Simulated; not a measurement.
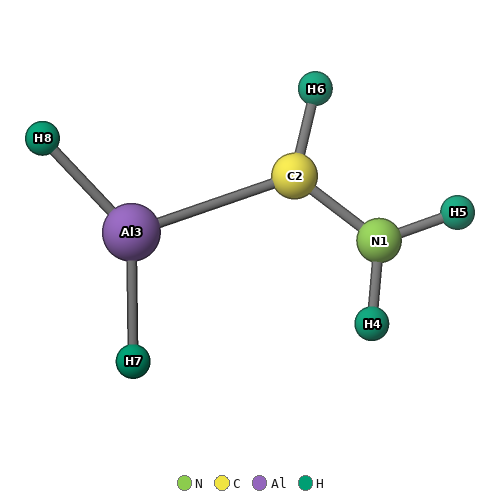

The system is CH₅AlN, SMILES [NH2+]=[CH][AlH2], charge +1; the picture shows the reference structure. The first coordinate is: dihedral H4–N1–C2–Al3; the second: dihedral N1–C2–Al3–H7. Nothing is relaxed (all other coordinates rigid). Grid: 18 × 18 points; 164 points were computed and 160 follow by symmetry. Points are written as (first, second). Energies are in eV, from the relaxed molecule at the same level. Energies and slopes of some neighbouring points disagree (a jump in structure or state, or too coarse a mesh). The dihedral twists a double bond; near 90° a spin-restricted reference is unreliable. Computed with RHF/def2-SVP.

Its coordinates:

```xyz
8

N    -0.5340    1.0299   -0.7546
C    -0.3763    0.4090    0.3479
Al    0.7896   -1.3156    0.5399
H    -0.0980    0.7190   -1.6097
H    -1.0996    1.8624   -0.8362
H    -0.9078    0.8625    1.1836
H     1.3957   -1.6744   -0.8510
H     0.8304   -1.8928    1.9802
```

Range: dihedral H4–N1–C2–Al3 from −180 to 160°; dihedral N1–C2–Al3–H7 from −180 to 160°.

What will the energy surface look like?

Answer. The lowest grid point is at (0°, 0°), 0.00 eV from the relaxed molecule at the same level. Some other grid points that lie below all their computed neighbours, which need not make them true minima: (−180°, 0°) (0.0008 eV higher); (0°, −180°) (0.016 eV higher); (−180°, −180°) (0.017 eV higher). The highest grid point, (−100°, −160°), lies 3.12 eV above the lowest.

```csv
"dihedral N1–C2–Al3–H7 ↓, dihedral H4–N1–C2–Al3 →",−160,−120,−80,−40,0,40,80,120,160
160,0.23,1.87,3.12,0.91,0.03,0.86,3.08,1.93,0.26
120,0.25,1.83,3.08,0.94,0.07,0.85,3.00,1.93,0.30
80,0.28,1.86,3.03,0.91,0.08,0.89,3.00,1.89,0.29
40,0.27,1.90,3.06,0.86,0.04,0.91,3.07,1.86,0.23
0,0.22,1.89,3.10,0.87,0.00,0.87,3.10,1.89,0.22
−40,0.23,1.86,3.07,0.91,0.04,0.86,3.06,1.90,0.27
−80,0.29,1.89,3.00,0.89,0.08,0.91,3.03,1.86,0.28
−120,0.30,1.93,3.00,0.85,0.07,0.94,3.08,1.83,0.25
−160,0.26,1.93,3.08,0.86,0.03,0.91,3.12,1.87,0.23
```

The table holds every second grid line.

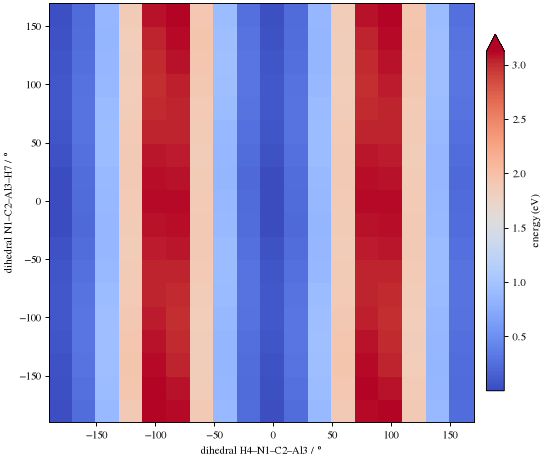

The picture shows one coloured cell a grid point, one colour for all values above the top of the scale.

Time for the 164 points that were run: 2.5 min on 1 thread of Arm Neoverse V1 (shared host).
